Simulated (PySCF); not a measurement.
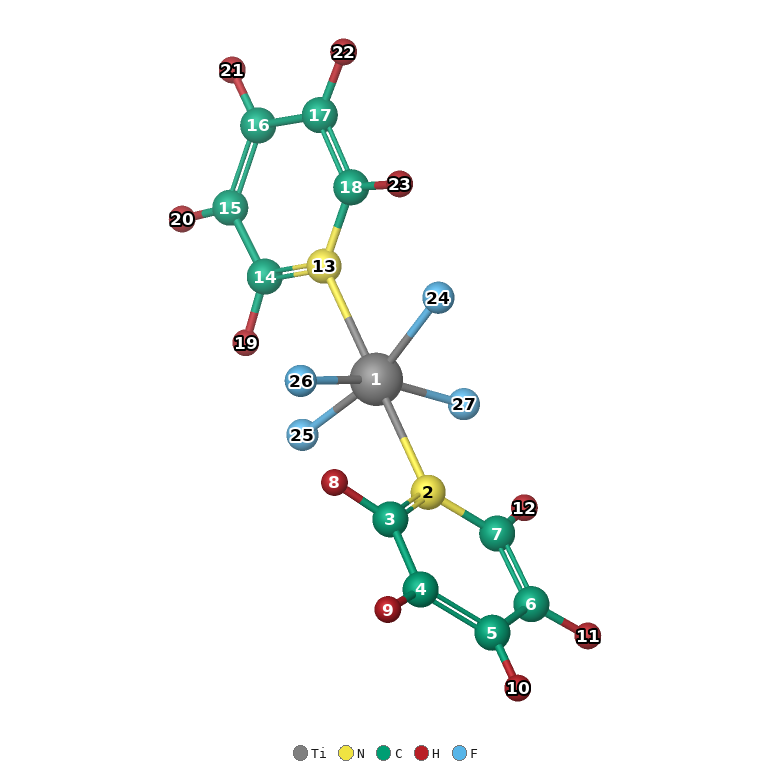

Numbered structure. The species is neutral and a spin singlet. The geometry was computed by an optimisation with PBE0-D3(BJ)/def2-SVP. No frequency run is at hand to confirm it as a minimum.

Q: How are the neighbours of atom 2 arranged?

A: N2 has 3 neighbours (Ti1 at 2.23, C3 at 1.34, C7 at 1.34 Å); the arrangement is trigonal planar.

Q: Describe the coordination of atom 4.

A: C4 has 3 neighbours (C3 at 1.39, C5 at 1.39, H9 at 1.09 Å); the arrangement is trigonal planar.

Q: Describe the coordination of atom 3.

A: C3 has 3 neighbours (N2 at 1.34, C4 at 1.39, H8 at 1.09 Å); the arrangement is trigonal planar.

Q: How are the neighbours of atom 5 arranged?

A: C5 has 3 neighbours (C4 at 1.39, C6 at 1.39, H10 at 1.09 Å); the arrangement is trigonal planar.

Q: What is the dihedral angle C18–N13–C14–C15?

A: 0° in size, that is syn (eclipsed).

Run time: the PBE0-D3(BJ)/def2-SVP geometry optimisation behind this (27 atoms in its input) needed 36 min on 2 threads of Intel Xeon Platinum 8488C, with a peak memory of 3 GiB. The host was shared with other jobs, which can slow a run.
